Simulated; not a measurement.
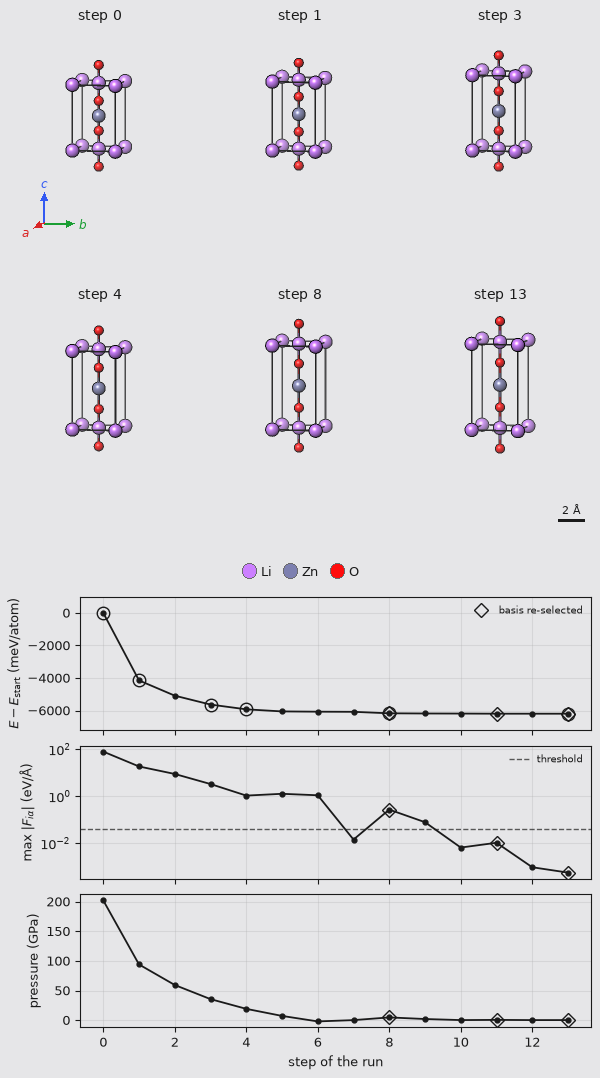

Frames of a relaxation of a crystal of Li2ZnO2 (a generated structure, set up in P4/mmm) (coarse preliminary run), marked on the history of the run. Style: ball-and-stick. Shown: the cell of the calculation, slightly off an axis.

Method: DFT PBE, scalar-relativistic, plane waves, PAW. (plane-wave cutoff 420 eV; k-point mesh 6 × 6 × 4; occupations gaussian; smearing width 0.1 eV; no spin polarisation; cell and atoms relaxed; force threshold 0.04 eV/Å; at most 70 steps)

### Describe the path.

The largest moves relative to the cell, 0.22 Å, are those of O atoms. Li and Zn stay in place. The drawn cell changes as follows: a = b 3.414 → 3.671 Å (+7.5 %), c 5.125 → 6.709 Å (+30.9 %); the volume changes by +51.4 %. Near-neighbour distances that change, for instance: O–Zn 1.165 → 1.745 Å, Li–O 1.397 → 1.609 Å, Li–Li 2.414 → 2.596 Å. The space group stays P4/mmm (No. 123). After 10 accepted moves (13 points after the start) the energy has fallen by 6197 meV per atom. The largest force component goes from 81 to 0.00057 eV/Å. The pressure goes from 202.00 to 0.13 GPa. At 3 points the geometry stayed and the basis and grid were re-selected for the new cell (energy shift of 91.3 meV per atom at most each time). From step 0 to 1: O atoms move most (0.15 Å), volume +4.9 %, energy −4151 meV per atom. From step 1 to 3: O atoms move most (0.04 Å), volume +9.5 %, energy −1484 meV per atom. From step 3 to 4: volume +4.5 %, energy −293 meV per atom. From step 4 to 8: volume +8.6 %, energy −244 meV per atom. From step 8 to 13: O atoms move most (0.02 Å), volume +16.1 %, energy −25.2 meV per atom.

```csv
step,"E − E(0), meV/atom","largest force component, eV/Å","pressure, GPa","volume, Å³/atom",note
0,0.00,80.7516,202.00,11.947,
1,-4150.93,18.8491,93.96,12.537,
2,-5087.59,9.0320,59.31,13.130,
3,-5634.81,3.3703,35.48,13.730,
4,-5927.36,1.0864,19.07,14.347,
5,-6055.41,1.2955,7.15,15.058,
6,-6072.27,1.1208,-2.13,15.735,
7,-6080.27,0.0146,0.07,15.581,
8,-6171.59,0.2755,4.64,15.581,"same geometry, new basis"
9,-6183.29,0.0802,1.92,16.098,
10,-6187.76,0.0067,0.13,17.641,
11,-6195.93,0.0107,0.45,17.641,"same geometry, new basis"
12,-6195.87,0.0010,0.11,18.082,
13,-6196.81,0.0006,0.13,18.082,"same geometry, new basis"
```

Limits of the set-up: layers or molecules are held without a dispersion correction, so their spacing is unreliable.

The PBE cell relaxation behind this (5 atoms in its input) took 22 s on one thread of Intel Xeon 6975P-C (Granite Rapids), with a peak memory of 0.44 GiB. The command was `dft run input.yaml --threads 1 --pin off --max-ram 2560MiB --backend cpu --events-out ev --progress --plain --runs-dir out`. The host was shared with other jobs. The program was a development build.
